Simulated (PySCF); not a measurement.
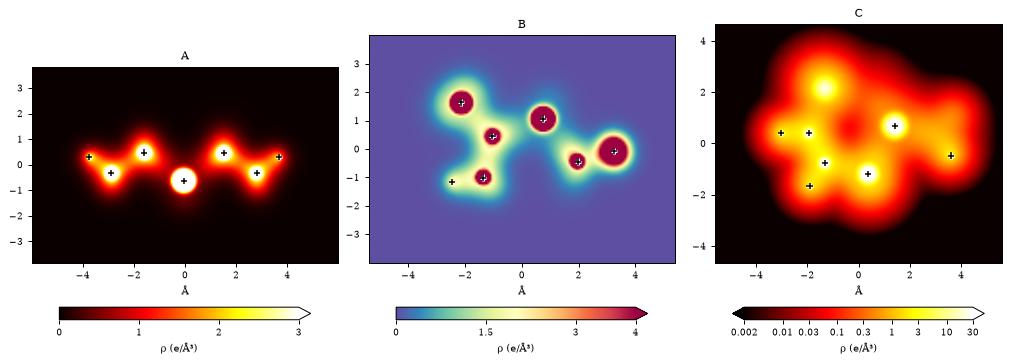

The electron density of 3 systems, each on a plane through atoms (crosses mark nuclei in the plane).

Computed with wB97X-D/def2-SVPD, SCF density, gas phase in PySCF 2.14.0.

System 1: C4H8SSeSi, the plane of atoms Si2, S7 and C6. Geometry: GFN2-xTB.

```xyz
15

C    -2.5490   -0.3245   -0.1190
Si   -0.7856   -0.0495   -0.7419
C     0.3966   -1.4223   -0.1717
Se    2.1844   -1.0373   -0.8825
C     2.4684    0.7279   -0.2680
C     1.6376    1.6944    0.1141
S    -0.1106    1.7735    0.1912
H    -2.5784   -0.5211    0.9487
H    -3.1528    0.5559   -0.3083
H    -3.0109   -1.1625   -0.6286
H    -0.6989    0.1020   -2.1964
H     0.4818   -1.5049    0.9117
H     0.1296   -2.3959   -0.5775
H     3.5305    0.9407   -0.2551
H     2.0530    2.6316    0.4558
```

System 2: C3H5F3SSi, the plane of atoms C2, Si4 and C5. Geometry: PBE0-D3(BJ)/def2-SVP.

```xyz
13

C     1.6239    0.6386    0.5124
C     1.2179   -0.5331   -0.3117
S     2.2545   -1.5990   -0.9740
Si   -0.6003   -0.9103   -0.6867
C    -1.7283    0.3837    0.2134
F    -1.5549    0.3407    1.5475
F    -1.4317    1.6383   -0.1752
F    -3.0319    0.1950   -0.0217
H     1.1618    0.5684    1.5125
H     2.7165    0.7073    0.6087
H     1.2234    1.5675    0.0710
H    -0.8677   -0.7753   -2.1433
H    -0.9766   -2.2518   -0.1701
```

System 3: C4H12SeSi (SMILES CC[SiH2][C@H](C)[SeH]), the plane of atoms C2, C1 and H7. Geometry: GFN2-xTB.

```xyz
18

C     2.9257   -0.2303   -0.3483
C     1.6714    0.0183    0.4790
Si    0.0835   -0.3196   -0.5024
C    -1.4455    0.0030    0.6042
C    -2.7593   -0.3514   -0.0636
Se   -1.4541    1.9012    1.1977
H     3.8229   -0.0451    0.2396
H     2.9470    0.4223   -1.2175
H     2.9543   -1.2590   -0.6995
H     1.6771    1.0502    0.8352
H     1.7007   -0.6144    1.3684
H    -0.0158    0.5660   -1.6719
H     0.0160   -1.7213   -0.9390
H    -1.3566   -0.5365    1.5512
H    -3.6072   -0.1290    0.5831
H    -2.7736   -1.4138   -0.3006
H    -2.8808    0.2052   -0.9912
H    -1.5145    2.4606   -0.1360
```

Match each panel to its system.

Answer. Panel A is system 3, C4H12SeSi: the plane holds C, Si and H. C–C (1.52 Å): ρ is about 1.7 e/Å³ halfway. Panel B is system 2, C3H5F3SSi: the plane holds C, S, Si, F and H. C–F (1.34 Å): the density is about 2.4 e/Å³ at the midpoint. Panel C is system 1, C4H8SSeSi: the plane holds Si, C, S and H. C–C (1.33 Å): ρ is about 2.3 e/Å³ halfway.

Run times: 3 timed runs behind this (TDDFT wB97X-D/def2-SVPD; inputs of 13 to 18 atoms) took 2 to 3.9 min of wall time each, on one thread of Arm Neoverse N1. The hosts were shared with other jobs, which can slow a run.
